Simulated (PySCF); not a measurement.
# What a change does: NMR shielding calculation on C4H7N

System: C4H7N (isobutyronitrile), SMILES CC(C)C#N.
Method of the first run: GIAO PBE0/STO-3G NMR shielding, non-relativistic, gas phase (PySCF 2.14.0).

The geometry comes from this level: PBE0-D3(BJ)/def2-SVP. Text and figures count atoms from 1; the logs count them from 0 in places.

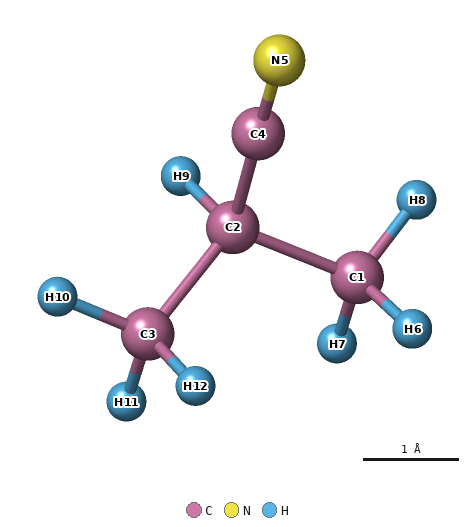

**Figure 1.** The structure as given in the input (ball-and-stick view, seen at a tilt; atoms are numbered from 1 in the order of the input). Bond lengths as drawn: C–C 1.47 to 1.53 Å, C–H 1.10 Å and C–N 1.16 Å.

Input file, the first run:
```
{"job": {"kind": "nmr", "xc": "PBE0", "basis": "STO-3G", "pop": true}, "charge": 0, "multiplicity": 1}
C      1.233496    -0.595494    -0.002049
C      0.035897     0.299115    -0.326437
C     -1.300336    -0.371281    -0.001061
C      0.151695     1.583767     0.369443
N      0.245759     2.590624     0.932809
H      1.252182    -0.848844     1.068554
H      1.165793    -1.531985    -0.575151
H      2.183391    -0.103345    -0.253552
H      0.056391     0.536467    -1.404689
H     -2.149967     0.272194    -0.269531
H     -1.389025    -1.314107    -0.560380
H     -1.369779    -0.599850     1.073053
```

The first line tells a small driver script what to run in PySCF; the rest is the geometry in Å.

Command:
```bash
OMP_NUM_THREADS=1 python <driver script> task.json out
```

Hardware: 1 CPU thread, shared host.

Output (the first run):
```
coarse grid: 9752 points
cycle   1  E = -208.4776370505  dE =  4.968e-01  |g| = 5.132e-01  |ddm| = 4.359e+00
cycle   2  E = -208.1963384356  dE =  2.813e-01  |g| = 1.141e+00  |ddm| = 1.630e+00
cycle   3  E = -208.5533383315  dE = -3.570e-01  |g| = 4.542e-02  |ddm| = 1.152e+00
cycle   4  E = -208.5539152611  dE = -5.769e-04  |g| = 1.508e-02  |ddm| = 7.460e-02
cycle   5  E = -208.5539821610  dE = -6.690e-05  |g| = 1.527e-03  |ddm| = 2.076e-02
cycle   6  E = -208.5539830003  dE = -8.393e-07  |g| = 5.205e-04  |ddm| = 2.864e-03
final grid: 93432 points
cycle   7  E = -208.5388886328  dE = -5.990e-06  |g| = 2.966e-03  |ddm| = 1.165e-02
cycle   8  E = -208.5388894742  dE = -8.415e-07  |g| = 2.525e-03  |ddm| = 6.929e-03
cycle   9  E = -208.5388912098  dE = -1.736e-06  |g| = 8.121e-04  |ddm| = 3.298e-03
cycle  10  E = -208.5388913764  dE = -1.666e-07  |g| = 3.040e-05  |ddm| = 7.685e-04
cycle  11  E = -208.5388913767  dE = -3.477e-10  |g| = 1.267e-05  |ddm| = 6.282e-05
converged SCF energy = -208.5388913767

GIAO shielding tensors (ppm)
atom      isotropic    diamagn.    paramagn.     s11        s22        s33       span
  0 C      212.507     244.149     -31.642    203.122    205.987    228.412     25.290
  1 C      206.627     242.119     -35.492    195.639    208.943    215.299     19.660
  2 C      212.512     244.203     -31.691    203.207    205.935    228.394     25.187
  3 C      141.037     266.223    -125.186     63.724     65.995    293.391    229.667
  4 N       72.354     320.899    -248.545    -47.451    -47.391    311.905    359.356
  5 H       31.396      30.663       0.734     26.967     29.014     38.208     11.241
  6 H       31.535      30.255       1.280     26.152     28.779     39.674     13.522
  7 H       31.222      29.661       1.561     26.089     28.512     39.065     12.976
  8 H       30.680      30.073       0.607     26.651     27.288     38.102     11.451
  9 H       31.225      29.688       1.537     26.109     28.479     39.086     12.977
 10 H       31.543      30.291       1.252     26.140     28.828     39.660     13.521
 11 H       31.394      30.681       0.713     26.963     29.011     38.208     11.245
```

The input of the second run differs as follows (lines with − go, lines with + come):
```diff
-"basis": "STO-3G"
+"basis": "def2-TZVP"
```

How does the second run compare with the first run?

The total energy of the second run is 1668.4 kcal/mol lower, which measures the change of settings and not a stability. The HOMO goes from −7.59 to −9.19 eV. The LUMO goes from 4.37 to 0.46 eV. The dipole moment goes from 3.19 to 4.15 D. Of all shieldings, the largest change is that of N5, by −97.7 ppm. The SCF takes 14 iterations against 11. The basis functions go from 32 to 197.

Output (the second run):
```
coarse grid: 9752 points
cycle   1  E = -211.1562474277  dE =  3.632e-01  |g| = 4.635e-01  |ddm| = 2.475e+00
cycle   2  E = -211.0299832706  dE =  1.263e-01  |g| = 9.036e-01  |ddm| = 1.532e+00
cycle   3  E = -211.2039615728  dE = -1.740e-01  |g| = 1.515e-01  |ddm| = 1.091e+00
cycle   4  E = -211.2090487132  dE = -5.087e-03  |g| = 3.890e-02  |ddm| = 1.112e-01
cycle   5  E = -211.2093887782  dE = -3.401e-04  |g| = 8.169e-03  |ddm| = 4.320e-02
cycle   6  E = -211.2094051427  dE = -1.636e-05  |g| = 1.122e-03  |ddm| = 9.326e-03
cycle   7  E = -211.2094054132  dE = -2.705e-07  |g| = 3.626e-04  |ddm| = 1.685e-03
final grid: 93432 points
cycle   8  E = -211.1976900401  dE = -5.188e-05  |g| = 6.457e-03  |ddm| = 7.974e-02
cycle   9  E = -211.1976880788  dE =  1.961e-06  |g| = 6.942e-03  |ddm| = 1.098e-02
cycle  10  E = -211.1976999399  dE = -1.186e-05  |g| = 9.182e-04  |ddm| = 5.068e-03
cycle  11  E = -211.1977000582  dE = -1.183e-07  |g| = 5.853e-04  |ddm| = 1.368e-03
cycle  12  E = -211.1977001264  dE = -6.822e-08  |g| = 1.191e-04  |ddm| = 4.433e-04
cycle  13  E = -211.1977001297  dE = -3.272e-09  |g| = 1.639e-05  |ddm| = 1.014e-04
cycle  14  E = -211.1977001298  dE = -5.980e-11  |g| = 3.460e-06  |ddm| = 1.716e-05
converged SCF energy = -211.1977001298

GIAO shielding tensors (ppm)
atom      isotropic    diamagn.    paramagn.     s11        s22        s33       span
  0 C      164.943     245.739     -80.796    150.277    157.710    186.844     36.567
  1 C      163.822     240.161     -76.339    153.703    164.914    172.847     19.144
  2 C      165.009     245.790     -80.780    150.544    157.635    186.849     36.304
  3 C       59.029     265.114    -206.085    -61.979    -55.775    294.841    356.819
  4 N      -25.311     330.743    -356.054   -186.495   -181.354    291.916    478.410
  5 H       30.357      29.973       0.384     27.308     28.619     35.143      7.835
  6 H       30.519      29.655       0.864     26.537     28.356     36.663     10.126
  7 H       30.025      29.175       0.850     26.008     27.874     36.193     10.185
  8 H       28.972      29.592      -0.620     26.160     26.609     34.146      7.986
  9 H       30.026      29.198       0.828     26.019     27.846     36.214     10.196
 10 H       30.529      29.688       0.841     26.526     28.408     36.652     10.126
 11 H       30.354      29.994       0.360     27.306     28.606     35.150      7.844
```

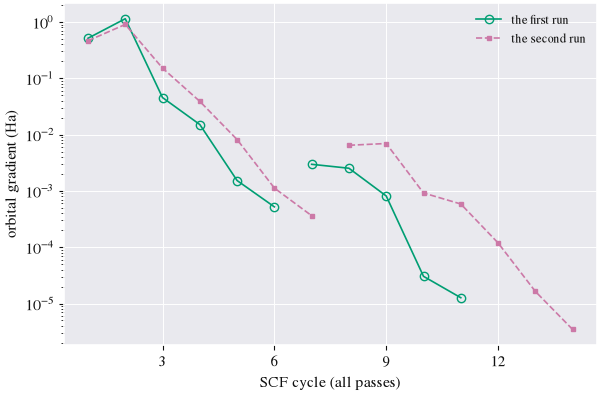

**Figure 2.** Convergence of the two runs: orbital gradient against the SCF cycle. A break in a curve parts two SCF passes (coarse and final grid). The first run takes 11 cycles in all, and the second run takes 14.

The two runs side by side:

```csv
quantity,the first run,the second run
outcome,converged,converged
total energy (hartree),−208.538891,−211.197700
HOMO (eV),−7.59,−9.19
LUMO (eV),4.37,0.46
dipole moment (D),3.19,4.15
shielding of C1 (ppm),212.5,164.9
shielding of C2 (ppm),206.6,163.8
shielding of C3 (ppm),212.5,165.0
shielding of C4 (ppm),141.0,59.0
shielding of N5 (ppm),72.4,−25.3
shielding of H9 (ppm),30.7,29.0
shielding of H10 (ppm),31.2,30.0
SCF iterations,11,14
basis functions,32,197
wall time (shared host),2 s,17 s
```

Hardware for the timed runs behind this: one thread of Arm Neoverse V2. The machines were shared with other jobs.
